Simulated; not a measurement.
**IrCl3 monolayer in a perpendicular field**

What dipole does a perpendicular field induce in the IrCl3 monolayer, and does the gap follow? A positive field points along +c.

Main program and level: unnamed code; plane-wave DFT, PBE-D3(BJ), built-in PAW.

**1. Set-up**

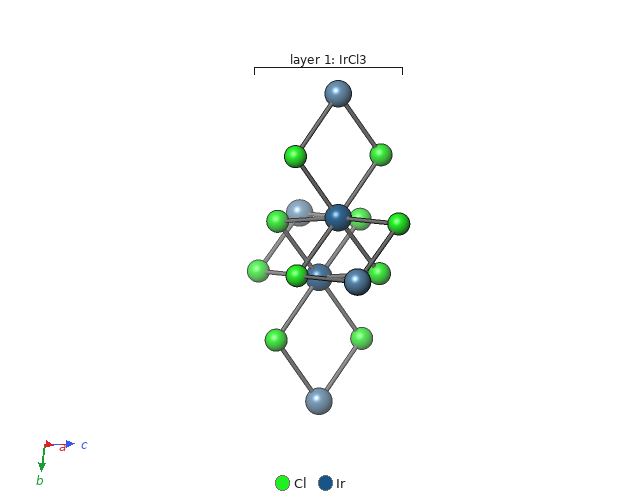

The starting structure, seen from the side, with the c axis across the page (chlorine green, iridium blue). Some periodic images of atoms are drawn too.

The cell holds 8 atoms: 6 Cl and 2 Ir. Its edges and angles: a = 6.028 Å, b = 6.028 Å, c = 36.449 Å, α = 90.0°, β = 90.0°, γ = 120.0°. Vacuum lies along c.

**2. Relaxing the slab**

The starting cell is a guess, so the in-plane lattice and the atoms are relaxed first, with the slab cut off from its images along the normal.

input.yaml reads:

```yaml
crystal:
  lattice:
    - [6.02825, 0.0, 0.0]
    - [-3.014125, 5.2206176404, 0.0]
    - [0.0, 0.0, 36.448882002]
  atoms:
    - { symbol: Cl, position: [0.64, 0.0, 0.4622912714] }
    - { symbol: Cl, position: [0.0, 0.64, 0.4622912714] }
    - { symbol: Cl, position: [0.36, 0.36, 0.4622912714] }
    - { symbol: Ir, position: [0.3333333333, 0.6666666667, 0.5] }
    - { symbol: Ir, position: [0.6666666667, 0.3333333333, 0.5] }
    - { symbol: Cl, position: [0.36, 0.0, 0.5377087286] }
    - { symbol: Cl, position: [0.0, 0.36, 0.5377087286] }
    - { symbol: Cl, position: [0.64, 0.64, 0.5377087286] }
  periodic: [true, true, false]
kpoints:
  mp_grid: { grid: [6, 6, 1] }
hamiltonian:
  xc: pbe
  dispersion: d3bj
scf:
  occupations: { method: fermi_dirac, width: 0.05 }
  convergence: { dr2_threshold: 1.0e-09 }
relax:
  f_tol: 0.004
  max_steps: 90
  cell: {}
output:
  write_potential: true
  write_density: true
  volumetric_format: npy
```

Run with:

```console
> dft run input.yaml --threads 2 --pin off --max-ram 3072MiB --backend cpu --events-out ev --progress --plain --runs-dir out
```

Numbers of over 12 decimals in the logs are rounded to 6 here.

What it wrote:

```text
Warning: relax.cell: scf.convergence.dr2_threshold = 1e-9 eV is looser than the 4.92204731531e-10 eV advised for a relaxation that steers and ends on the stress (1e-10 eV for each atom of the cell: 8, times the square of relax.cell.stress_2d_tol = 0.05 N/m over 12.7 Å (the atoms' height at the walk's start and 5 Å past either face), 3.922e-2 GPa, over a crystal's default 0.05). What an SCF threshold leaves in a stress goes as its square root, and in the free energy as the threshold itself, and one threshold admits the most on a small cell: [figures from the program's tests cut] Set scf.convergence.dr2_threshold to 4.92204731531e-10 eV or tighter. [rest of the remark cut]
Engine: dft, aarch64-unknown-linux-gnu
Pseudopotentials: kind: paw
Pseudopotential: Cl, paw, valence charge 7, recommended cutoff 420 eV (normal), Cl.paw
Pseudopotential: Ir, paw, valence charge 17, recommended cutoff 420 eV (normal), Ir.paw
Functional definition: PBE
  parameter kappa = 0.804
  parameter beta = 0.066725
  exchange = pbe_x(kappa = kappa, mu = beta*pi^2/3)
  correlation = pbe_c(beta = beta)
Crystal: 8 atoms, lattice volume = 1147.090 Å³
Basis set: ecut = 420 eV, 22399 PW (Γ), exchange–correlation on 90×90×500 points (8 copies of the dense FFT grid, shifted against one another)
Bands: 46, of which v1, the nominal top of the filled ones, is band 38 counted from 1 (37 counted from 0)
Symmetry: 12 space group operations
Space group: P-31m (ITA 162), of the structure as read, at distance tolerance 1.0e-4 Å
k-points: 7 of 36
Non-local potential: Cl, projectors of the file, l = 0: 2, l = 1: 2, l = 2: 2
Non-local potential: Ir, projectors of the file, l = 0: 3, l = 1: 2, l = 2: 2, l = 3: 1
PAW form: soft (Blöchl's): semilocal exchange-correlation on the pseudo side does not see the compensation charge
PAW one-centre angular grid: Cl, 110 points (default); XC on 64 Gauss nodes
PAW one-centre angular grid: Ir, 590 points (default); XC on 64 Gauss nodes
Initial density: superposition of atomic densities (neutral atoms: chi_scale 0, normalization atom), corrected by the library's trained network
Initial wavefunctions: pseudopotential atomic-orbital guess
Functional: x = pbe(κ = 0.804, μ = 0.219515), c = pbe(β = 0.066725)
SCF iter   1: F=—  HF=-30352.951213 eV  |F-HF|=—  |Δ(HF+E_count)|=         —  Δρ=7.27e-4  dr2=4.96e-3  ethr=1.77e-3  ⟨swp⟩=13.6  Hψ=2011  notcnv=0
preconditioner: auto → Resta (q_TF=auto, 1.736 Å⁻¹)  ε∞=1.8  [insulator: Δε(μ)=1.979 eV  Ē_g=9.756 eV  σ=0.050 eV  W_gap=1.00  n_scr=110 (ndim 8)  ℏωp=8.5 eV  f_vac=0.820  D(μ)=0.00/eV (n_scr^D=0)  ε∞_Penn≈1.8  vacuum switching on, ρ_ref=6.9e-3 e/Å³]
SCF iter   2: F=—  HF=-30352.955774 eV  |F-HF|=—  |Δ(HF+E_count)|=   4.56e-3  Δρ=4.02e-4  dr2=1.51e-3  ethr=6.52e-6  ⟨swp⟩=4.4  Hψ=885  notcnv=0  defer=1
SCF iter   3: F=—  HF=-30352.957744 eV  |F-HF|=—  |Δ(HF+E_count)|=   1.97e-3  Δρ=2.26e-4  dr2=8.88e-4  ethr=1.98e-6  ⟨swp⟩=2.7  Hψ=720  notcnv=0
SCF iter   4: F=—  HF=-30352.958268 eV  |F-HF|=—  |Δ(HF+E_count)|=   5.24e-4  Δρ=3.83e-5  dr2=3.07e-5  ethr=1.17e-6  ⟨swp⟩=3.7  Hψ=591  notcnv=0
SCF iter   5: F=—  HF=-30352.958228 eV  |F-HF|=—  |Δ(HF+E_count)|=   4.06e-5  Δρ=1.49e-5  dr2=2.16e-6  ethr=4.03e-8  ⟨swp⟩=3.0  Hψ=684  notcnv=0
SCF iter   6: F=—  HF=-30352.958168 eV  |F-HF|=—  |Δ(HF+E_count)|=   5.95e-5  Δρ=4.70e-6  dr2=3.22e-7  ethr=2.85e-9  ⟨swp⟩=3.1  Hψ=626  notcnv=0
SCF iter   7: F=—  HF=-30352.958169 eV  |F-HF|=—  |Δ(HF+E_count)|=   4.83e-7  Δρ=1.42e-6  dr2=2.94e-8  ethr=4.23e-10  ⟨swp⟩=3.0  Hψ=602  notcnv=0
SCF iter   8: F=-30352.958169 eV  HF=-30352.958169 eV  |F-HF|=5.65e-9  |Δ(HF+E_count)|=   1.16e-7  Δρ=2.53e-7  dr2=5.01e-10  ethr=1.32e-12  ⟨swp⟩=9.0  Hψ=2805  notcnv=0
SCF 1 converged in 8 iterations: F = -30352.958169 eV  dr2 = 5.01e-10
  greatest PAW one-centre occupation: 1.000 electrons in one spin orbital (limit 2), on the Ir atom at site 4 (counted from 0), in its partial waves of l = 0
relax step   1: F+E_penalty+E_count = -30352.95816889 eV  Δ(F+E_penalty+E_count) = +0.000e0 eV  max|allowed force component| = 3.793e-1 eV/Å  Δτ_max = 0.0000 Å  P = -0.206 N/m  Ω = 1147.090 Å³  fix = [c, alpha, beta]  reactions: c +0.000 N/m  (8 SCF iters, accepted)
Crystal: 8 atoms, lattice volume = 1154.956 Å³
Basis set: ecut = 420 eV, 22519 PW (Γ), exchange–correlation on 90×90×500 points (8 copies of the dense FFT grid, shifted against one another)
Initial density: handed on by an earlier stage of this run
Initial wavefunctions: those handed on with the density
iter 1 solved again at ethr=1.78e-4 eV; its pass at ethr=3.10e-3 eV (dr2=1.35e-1 eV) is discarded
SCF iter   1: F=—  HF=-30353.052893 eV  |F-HF|=—  |Δ(HF+E_count)|=         —  Δρ=5.52e-3  dr2=1.35e-1  ethr=1.78e-4  ⟨swp⟩=2.9  Hψ=1736  notcnv=0
preconditioner: auto → Resta (q_TF=auto, 1.734 Å⁻¹)  ε∞=1.7  [insulator: Δε(μ)=2.067 eV  Ē_g=9.872 eV  σ=0.050 eV  W_gap=1.00  n_scr=110 (ndim 8)  ℏωp=8.5 eV  f_vac=0.827  D(μ)=0.00/eV (n_scr^D=0)  ε∞_Penn≈1.7  vacuum switching on, ρ_ref=7.1e-3 e/Å³]
SCF iter   2: F=—  HF=-30353.021303 eV  |F-HF|=—  |Δ(HF+E_count)|=   3.16e-2  Δρ=2.45e-3  dr2=2.62e-2  ethr=1.78e-4  ⟨swp⟩=3.0  Hψ=562  notcnv=0
SCF iter   3: F=—  HF=-30353.018745 eV  |F-HF|=—  |Δ(HF+E_count)|=   2.56e-3  Δρ=8.29e-4  dr2=1.31e-2  ethr=3.44e-5  ⟨swp⟩=4.0  Hψ=797  notcnv=0
SCF iter   4: F=—  HF=-30353.016394 eV  |F-HF|=—  |Δ(HF+E_count)|=   2.35e-3  Δρ=2.48e-4  dr2=9.82e-4  ethr=1.72e-5  ⟨swp⟩=2.3  Hψ=505  notcnv=0
SCF iter   5: F=—  HF=-30353.016258 eV  |F-HF|=—  |Δ(HF+E_count)|=   1.36e-4  Δρ=6.93e-5  dr2=3.66e-5  ethr=1.29e-6  ⟨swp⟩=3.1  Hψ=572  notcnv=0
SCF iter   6: F=—  HF=-30353.016271 eV  |F-HF|=—  |Δ(HF+E_count)|=   1.32e-5  Δρ=1.44e-5  dr2=1.69e-6  ethr=4.82e-8  ⟨swp⟩=3.0  Hψ=756  notcnv=0
SCF iter   7: F=—  HF=-30353.016194 eV  |F-HF|=—  |Δ(HF+E_count)|=   7.74e-5  Δρ=2.95e-6  dr2=5.86e-8  ethr=2.23e-9  ⟨swp⟩=3.1  Hψ=689  notcnv=0
SCF iter   8: F=—  HF=-30353.016194 eV  |F-HF|=—  |Δ(HF+E_count)|=   5.81e-8  Δρ=6.11e-7  dr2=4.27e-9  ethr=7.71e-11  ⟨swp⟩=2.6  Hψ=674  notcnv=0
SCF iter   9: F=-30353.016194 eV  HF=-30353.016194 eV  |F-HF|=3.20e-10  |Δ(HF+E_count)|=   4.84e-9  Δρ=1.06e-7  dr2=1.23e-10  ethr=1.32e-12  ⟨swp⟩=11.0  Hψ=2475  notcnv=0
SCF 2 converged in 9 iterations: F = -30353.016194 eV  dr2 = 1.23e-10
relax step   2: F+E_penalty+E_count = -30353.01619372 eV  Δ(F+E_penalty+E_count) = -5.802e-2 eV  max|allowed force component| = 2.597e-1 eV/Å  Δτ_max = 0.1472 Å  P = -0.052 N/m  Ω = 1154.956 Å³  energy of the carried Pulay correction = -1.273e-4 eV  fix = [c, alpha, beta]  reactions: c -0.000 N/m  (9 SCF iters, accepted)
[...]
SCF iter   5: F=—  HF=-30353.060689 eV  |F-HF|=—  |Δ(HF+E_count)|=   3.72e-5  Δρ=2.74e-5  dr2=5.45e-6  ethr=2.56e-7  ⟨swp⟩=2.6  Hψ=498  notcnv=0
SCF iter   6: F=—  HF=-30353.060620 eV  |F-HF|=—  |Δ(HF+E_count)|=   6.88e-5  Δρ=5.51e-6  dr2=2.94e-7  ethr=7.17e-9  ⟨swp⟩=3.1  Hψ=669  notcnv=0
SCF iter   7: F=—  HF=-30353.060620 eV  |F-HF|=—  |Δ(HF+E_count)|=   1.23e-7  Δρ=1.69e-6  dr2=1.86e-8  ethr=3.87e-10  ⟨swp⟩=2.9  Hψ=635  notcnv=0
SCF iter   8: F=—  HF=-30353.060620 eV  |F-HF|=—  |Δ(HF+E_count)|=   1.76e-8  Δρ=3.59e-7  dr2=1.57e-9  ethr=2.45e-11  ⟨swp⟩=2.9  Hψ=630  notcnv=0
SCF iter   9: F=-30353.060620 eV  HF=-30353.060620 eV  |F-HF|=2.18e-11  |Δ(HF+E_count)|=  5.20e-10  Δρ=5.56e-8  dr2=3.01e-11  ethr=1.32e-12  ⟨swp⟩=10.4  Hψ=2429  notcnv=0
SCF 3 converged in 9 iterations: F = -30353.060620 eV  dr2 = 3.01e-11
relax step   3: F+E_penalty+E_count = -30353.06061990 eV  Δ(F+E_penalty+E_count) = -4.443e-2 eV  max|allowed force component| = 3.488e-2 eV/Å  Δτ_max = 0.0642 Å  P = +0.093 N/m  Ω = 1160.976 Å³  energy of the carried Pulay correction = -2.242e-4 eV  fix = [c, alpha, beta]  reactions: c +0.000 N/m  (9 SCF iters, accepted)
[...]
relax step   4: F+E_penalty+E_count = -30353.06112155 eV  Δ(F+E_penalty+E_count) = -5.016e-4 eV  max|allowed force component| = 1.858e-3 eV/Å  Δτ_max = 0.0050 Å  P = +0.017 N/m  Ω = 1161.018 Å³  energy of the carried Pulay correction = -2.249e-4 eV  fix = [c, alpha, beta]  reactions: c +0.000 N/m  (7 SCF iters, accepted)
Initial wavefunctions: pseudopotential atomic-orbital guess (no wavefunctions were taken with the density)
iter 1 solved again at ethr=5.73e-7 eV; its pass at ethr=3.10e-3 eV (dr2=4.35e-4 eV) is discarded
SCF iter   1: F=—  HF=-30353.060240 eV  |F-HF|=—  |Δ(HF+E_count)|=         —  Δρ=2.30e-5  dr2=2.10e-7  ethr=5.73e-7  ⟨swp⟩=5.4  Hψ=3220  notcnv=0
eigensolver tolerance schedule: the retry pair's looser diagonalisation over-reported the residual by 2074.57 of it (diagonalisation noise at 0.62 of the residual, at the tolerance the schedule requests for it); recorded, not acted on — ethr = c·dr2/N_el stays at c = 1.0e-1
preconditioner: auto → Resta (q_TF=auto, 1.732 Å⁻¹)  ε∞=1.7  [insulator: Δε(μ)=2.081 eV  Ē_g=9.866 eV  σ=0.050 eV  W_gap=1.00  n_scr=110 (ndim 8)  ℏωp=8.4 eV  f_vac=0.825  D(μ)=0.00/eV (n_scr^D=0)  ε∞_Penn≈1.7  vacuum switching on, ρ_ref=7.1e-3 e/Å³]
SCF iter   2: F=—  HF=-30353.060895 eV  |F-HF|=—  |Δ(HF+E_count)|=   6.55e-4  Δρ=1.15e-5  dr2=4.76e-8  ethr=2.76e-10  ⟨swp⟩=4.3  Hψ=1049  notcnv=0
SCF iter   3: F=—  HF=-30353.061332 eV  |F-HF|=—  |Δ(HF+E_count)|=   4.37e-4  Δρ=8.05e-7  dr2=1.68e-9  ethr=6.26e-11  ⟨swp⟩=3.0  Hψ=703  notcnv=0
iter 4 met the thresholds in force, and the SCF goes on: an eigenvalue changes by 25.90 meV, over its tolerance of 1.06 meV (output.eigenvalues, Limitations)
SCF iter   4: F=-30353.061342 eV  HF=-30353.061341 eV  |F-HF|=9.06e-7  |Δ(HF+E_count)|=   8.92e-6  Δρ=2.11e-7  dr2=5.20e-10  ethr=1.32e-12  ⟨swp⟩=26.7  Hψ=3089  notcnv=0
iter 5 met the thresholds in force, and the SCF goes on: an eigenvalue changes by 14.33 meV, over its tolerance of 1.08 meV (output.eigenvalues, Limitations)
SCF iter   5: F=-30353.061342 eV  HF=-30353.061342 eV  |F-HF|=2.39e-7  |Δ(HF+E_count)|=   6.68e-7  Δρ=1.23e-7  dr2=2.40e-10  ethr=1.00e-12  ⟨swp⟩=11.3  Hψ=2256  notcnv=0
Mixer restart at iter 5: flushing history
SCF iter   6: F=-30353.061342 eV  HF=-30353.061342 eV  |F-HF|=2.68e-9  |Δ(HF+E_count)|=   2.40e-7  Δρ=3.33e-7  dr2=2.89e-9  ethr=1.00e-12  ⟨swp⟩=2.3  Hψ=576  notcnv=0  κ⁻¹=1.0e0(r=1)
SCF iter   7: F=-30353.061342 eV  HF=-30353.061342 eV  |F-HF|=7.28e-11  |Δ(HF+E_count)|=  6.40e-10  Δρ=1.03e-8  dr2=2.53e-12  ethr=1.00e-12  ⟨swp⟩=11.6  Hψ=2378  notcnv=0
SCF 5 converged in 7 iterations: F = -30353.061342 eV  dr2 = 2.53e-12
relax step   5: F+E_penalty+E_count = -30353.06134176 eV  Δ(F+E_penalty+E_count) = -2.202e-4 eV  max|allowed force component| = 1.854e-3 eV/Å  Δτ_max = 0.0000 Å  P = +0.017 N/m  Ω = 1161.018 Å³  fix = [c, alpha, beta]  reactions: c +0.000 N/m  stress off target by 1.69e-2 N/m on what of the cell is left free  SCF on the basis re-selected at this cell (its energy is not comparable with the rows above)  (7 SCF iters)
basis re-selected at this cell: Δ(F+E_penalty+E_count) = -2.202e-4 eV, ΔP = -0.000 N/m vs the last step (what re-selecting the basis moved, of the pressure what is left beyond the Pulay correction that the steps carried, after the strain that the cell walked since its last selection, with what the two solves' SCF thresholds leave and, on support functions, any second-order correction that the steps lacked; it is no m [...]
SCF converged after 7 iterations
an eigenvalue changed by more than its tolerance at an iteration that met the thresholds in force, so the SCF went on 2 times, its first undamped step at iteration 5: the last check found none over its tolerance
Free energy (F): -30353.061342 eV
Harris-Foulkes:  -30353.061342 eV  (|F-HF|=7.28e-11)
Internal energy: -30353.061342 eV  (E = F + TS)
E sigma→0 (E₀):  -30353.061342 eV
Fermi energy:    -5.109795 eV
--- Per-component energies (eV) ---
  E_band       = -1752.739924
  E_kinetic    = 2213.348305
  E_local      = -135062.352063  (includes V_loc(G=0)·N_el)
  E_nonlocal   = 318.185172
  E_hartree    = 66275.363340
  E_xc         = -1174.575302
  E_vxc        = -1326.892581  (∫ρ·V_xc dr)
  E_paw        = -22403.085084  (= ΣΔE_a)
  E_vpaw       = -445.756334  (= ΣTr[D̂ρ^β])
  E_aug_tail   = 0.000674  (compensation charges beyond the density's cutoff)
  E_ewald      = 59481.525728
  E_disp       = -1.472112  (pairwise vdW)
  E_smearing   = -0.000000  (= −TS)
  E_closure    = -0.000000  (closes the sum)
  Σ components = -30353.061342   (vs F -30353.061342, Δ=0.00e0)
--- Forces (eV/Å), atoms counted from 1 ---
  atom   1  Cl     0.00185384     0.00000000     0.00032384
  atom   2  Cl    -0.00092692     0.00160547     0.00032384
  atom   3  Cl    -0.00092692    -0.00160547     0.00032384
  atom   4  Ir    -0.00000000    -0.00000000    -0.00000000
  atom   5  Ir    -0.00000000     0.00000000     0.00000000
  atom   6  Cl    -0.00185384    -0.00000000    -0.00032384
  atom   7  Cl     0.00092692    -0.00160547    -0.00032384
  atom   8  Cl     0.00092692     0.00160547    -0.00032384
  max |Σ_I F_I| component: 9.32e-18 eV/Å
--- 2D stress c σ (N/m, compression-positive) ---
        0.016880       0.000000      -0.000000
        0.000000       0.016880      -0.000000
       -0.000000      -0.000000       0.000000
  P = ½ c Tr σ = 0.0169 N/m
--- Band table (eV; the first three rows and the last of 7) ---
  k-point 0: bands = [... 34 lower, -6.8071, -6.5290, -6.2545, -6.2545, -3.9573, -3.9573, -3.7075, -3.7075, ... 4 higher]
  k-point 1: bands = [... 34 lower, -6.7133, -6.4347, -6.2788, -6.2481, -3.9742, -3.9535, -3.8337, -3.7253, ... 4 higher]
  k-point 2: bands = [... 34 lower, -6.6984, -6.3507, -6.2361, -6.1823, -4.0191, -3.9875, -3.8779, -3.7883, ... 4 higher]
  k-point 6: bands = [... 34 lower, -6.7407, -6.4368, -6.2087, -6.2087, -4.0210, -3.9216, -3.9216, -3.6962, ... 4 higher]
  ° read free of the cell's end (the report's vacuum.weakly_bound_levels)
--- Relaxed structure (4 steps of the walk, 4 accepted, 1 SCFs on fresh bases) ---
  F+E_penalty+E_count = -30353.06134176 eV   max|allowed force component| = 1.854e-3 eV/Å   (the final SCF, on the basis selected at the relaxed cell)
  cell:  # Å, volume = 1161.0179 Å³
    - [6.064738, 0.0, 0]
    - [-3.032369, 5.252217, 0]
    - [0, 0, 36.448882002]
  atoms:
    - { symbol: Cl, position: [0.648808, 4.776570836040588e-19, 0.464357] }
    - { symbol: Cl, position: [0, 0.648808, 0.464357] }
    - { symbol: Cl, position: [0.351192, 0.351192, 0.464357] }
    - { symbol: Ir, position: [0.333333, 0.666667, 0.5] }
    - { symbol: Ir, position: [0.666667, 0.333333, 0.5] }
    - { symbol: Cl, position: [0.351192, 4.776570836040588e-19, 0.535643] }
    - { symbol: Cl, position: [0, 0.351192, 0.535643] }
    - { symbol: Cl, position: [0.648808, 0.648808, 0.535643] }
```

The job ended after 91 s (2 threads of Arm Neoverse V1, shared host; peak memory 1.4 GiB; 3 min of CPU time).

Relaxation path:

```
step  energy less that of the first step (eV)  largest force component (eV/Å)  volume (Å³)
   1                                   0.0000                          0.3793      1147.09
   2                                  -0.0580                          0.2597      1154.96
   3                                  -0.1025                          0.0349      1160.98
   4                                  -0.1030                          0.0019      1161.02
  5*                                  -0.1032                          0.0019      1161.02
```

Relaxation steps marked * repeat the geometry before them on a plane-wave basis chosen anew for their cell, so energy and pressure can jump there.

Forces are held to the 12 operations that the run works with; a distortion that breaks them can't arise in this run.

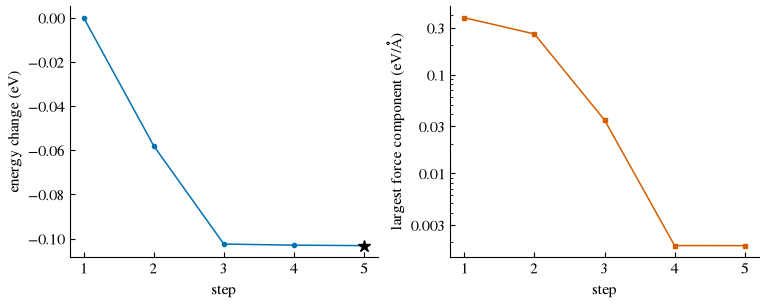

Energy and largest force along the relaxation. Stars mark steps on a basis chosen anew.

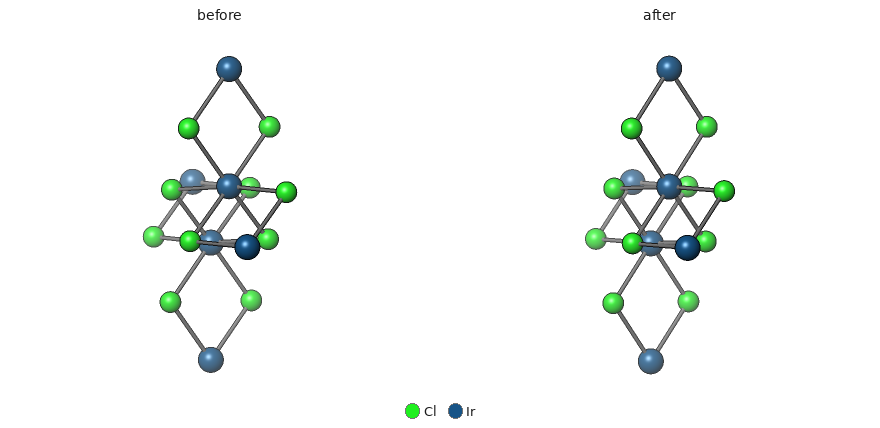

The structure before and after the relaxation, drawn at the same scale.

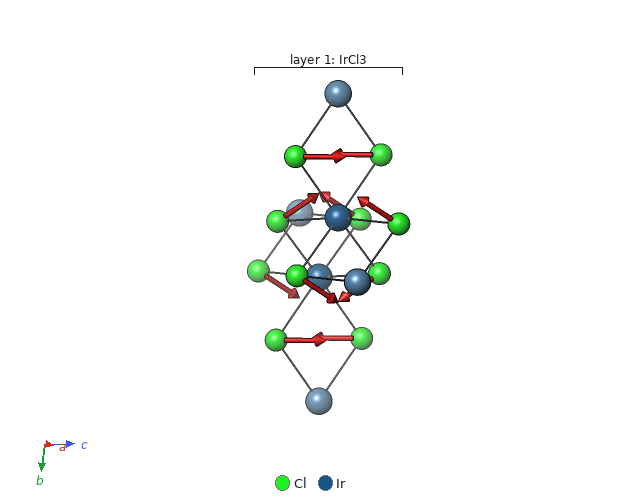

Displacements in the relaxation, exaggerated, measured against the changing cell; the longest in the cell stands for 0.09 Å. Some periodic images of atoms are drawn too.

```
cell as run  before  after  change
      a (Å)   6.028  6.065  +0.6 %
      b (Å)   6.028  6.065  +0.6 %
```

The atoms that moved most (Å, along periodic axes as changes of fractional coordinates times the final cell, across vacuum about the mean position):

```
atom      dx      dy      dz  length
 Cl3  -0.027  -0.046   0.075   0.092
 Cl1   0.053   0.000   0.075   0.092
 Cl2  -0.027   0.046   0.075   0.092
 Cl7   0.027  -0.046  -0.075   0.092
 Cl6  -0.053   0.000  -0.075   0.092
 Cl8   0.027   0.046  -0.075   0.092
```

Numbers from this step:

```
gap on the k-mesh : 2.081 eV
```

The lattice constant a goes from 6.028 to 6.065 Å.

(Continued in part 2 of 2.)

[Logs are printed without paths, hosts, clocks, repeated set-up lines and the standing remarks that a program may print on its own settings, such as how far it seeks lower states.]

[Hosts, paths, dates, database ids (printed as entryN), source tags and the programs' standing remarks are cut or masked in the printed files.]

[Maps of the electrostatic potential energy from the program leave out the sawtooth potential of an applied field or a dipole correction, so their vacuum need not be flat; planar profiles and work functions include it.]
